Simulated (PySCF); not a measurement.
# Run report: C3H9B, NMR shielding calculation

- system: C3H9B (trimethylborane)
- method: GIAO BHandHLYP/pcSseg-2 NMR shielding, non-relativistic, gas phase (PySCF 2.14.0)

The geometry comes from this level: PBE0-D3(BJ)/def2-SVP. Figures and captions count atoms from 1; the log counts them from 0 in places.

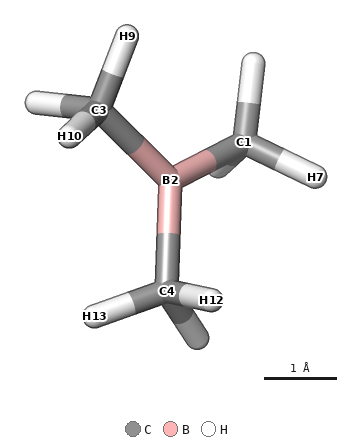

Fig. 1: The structure (stick view, seen at a tilt; atoms are numbered from 1 in the order of the input). Bond lengths as drawn: B–C 1.57 Å and C–H 1.10 to 1.11 Å.

### Input file
```
{"job": {"kind": "nmr", "xc": "BHandHLYP", "basis": "pcSseg-2", "pop": false}, "charge": 0, "multiplicity": 1}
C     -0.299524     1.639593    -0.171789
B      0.137190     0.128105    -0.113973
C      1.655776    -0.270751    -0.019498
C     -0.965059    -0.995598    -0.109908
H     -0.739233     1.892662     0.811922
H      0.507491     2.359347    -0.372937
H     -1.116180     1.798286    -0.896497
H      1.905470    -0.220679     1.059801
H      2.339655     0.430499    -0.521824
H      1.877610    -1.301174    -0.337014
H     -1.966865    -0.663512     0.202277
H     -1.055873    -1.325965    -1.163925
H     -0.678180    -1.893947     0.458353
```

The first line tells a small driver script what to run in PySCF; the rest is the geometry in Å.

Command:
```bash
OMP_NUM_THREADS=1 python <driver script> task.json out
```

### Output
```
coarse grid: 9928 points
cycle   1  E = -144.5160067728  dE =  1.055e-01  |g| = 3.936e-01  |ddm| = 2.081e+00
cycle   2  E = -144.5365222470  dE = -2.052e-02  |g| = 2.938e-01  |ddm| = 4.948e-01
cycle   3  E = -144.5588283878  dE = -2.231e-02  |g| = 2.422e-02  |ddm| = 2.029e-01
cycle   4  E = -144.5590269866  dE = -1.986e-04  |g| = 5.534e-03  |ddm| = 3.309e-02
cycle   5  E = -144.5590357414  dE = -8.755e-06  |g| = 9.382e-04  |ddm| = 6.221e-03
final grid: 93184 points
cycle   6  E = -144.5637234888  dE = -3.847e-05  |g| = 3.083e-03  |ddm| = 2.721e-02
cycle   7  E = -144.5637243209  dE = -8.322e-07  |g| = 2.364e-03  |ddm| = 3.298e-03
cycle   8  E = -144.5637256994  dE = -1.379e-06  |g| = 1.216e-04  |ddm| = 1.502e-03
cycle   9  E = -144.5637257038  dE = -4.339e-09  |g| = 3.501e-05  |ddm| = 1.633e-04
cycle  10  E = -144.5637257042  dE = -3.807e-10  |g| = 6.387e-06  |ddm| = 3.721e-05
```

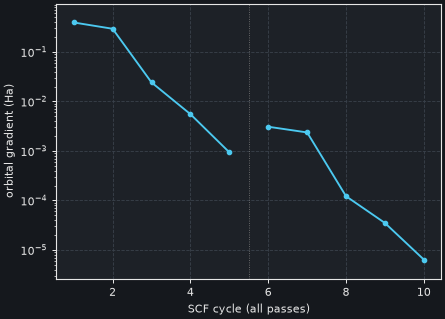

Fig. 2: Convergence of the self-consistent field: orbital gradient against the SCF cycle. The dotted line marks the change from a coarse to the final integration grid. The first 5 cycles use a coarse grid, the final grid takes over at cycle 6, and the field converges after 10 cycles in all.

```
converged SCF energy = -144.5637257042

GIAO shielding tensors (ppm)
atom      isotropic    diamagn.    paramagn.     s11        s22        s33       span
  0 C      169.438     242.544     -73.105    152.555    169.939    185.821     33.266
  1 B       14.904     193.546    -178.642    -39.765    -35.436    119.914    159.679
  2 C      168.234     242.705     -74.471    152.864    166.929    184.909     32.044
  3 C      169.084     242.929     -73.845    152.642    169.685    184.925     32.283
  4 H       30.919      30.163       0.757     27.350     29.538     35.870      8.520
  5 H       30.538      30.252       0.286     26.775     29.537     35.302      8.527
  6 H       30.483      30.148       0.335     26.744     29.709     34.995      8.250
  7 H       31.013      30.070       0.943     27.613     29.576     35.851      8.238
  8 H       30.429      30.141       0.288     26.606     29.461     35.220      8.614
  9 H       30.434      30.385       0.049     26.702     29.723     34.878      8.176
 10 H       30.531      30.745      -0.214     26.784     29.731     35.078      8.295
 11 H       31.125      30.100       1.025     27.492     29.740     36.142      8.650
 12 H       30.502      30.737      -0.234     26.778     29.672     35.057      8.280
```

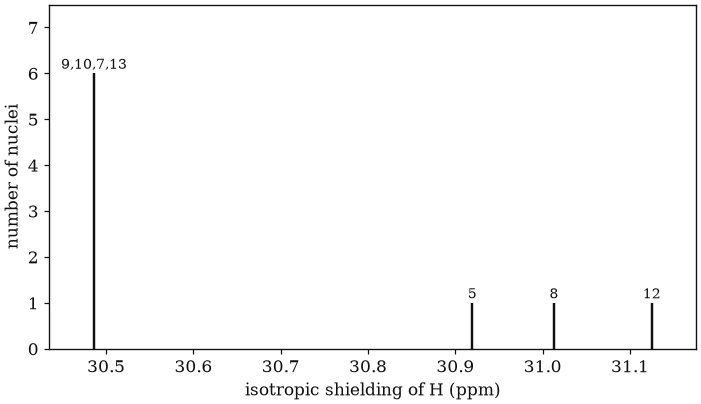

Fig. 3: Isotropic shieldings of the hydrogen nuclei in this fixed geometry, labelled by atom number; shielding grows to the right, so chemical shift grows to the left. The least shielded is H9 (30.4 ppm), the most shielded H12 (31.1 ppm).

### Results in brief

```json
{"quantity": "outcome", "value": "converged"}
{"quantity": "total energy", "value": "−144.563726 hartree"}
{"quantity": "HOMO", "value": "−9.82 eV"}
{"quantity": "LUMO", "value": "0.91 eV"}
{"quantity": "dipole moment", "value": "0.06 D"}
{"quantity": "isotropic shielding, C", "value": "168.2 to 169.4 ppm"}
{"quantity": "isotropic shielding, B", "value": "14.9 ppm"}
{"quantity": "isotropic shielding, H", "value": "30.4 to 31.1 ppm"}
{"quantity": "hardware", "value": "1 CPU thread, shared host"}
{"quantity": "wall time", "value": "26 s"}
{"quantity": "peak memory", "value": "1.1 GiB"}
```

Hardware: one thread of Arm Neoverse V2. The machine was shared with other jobs.
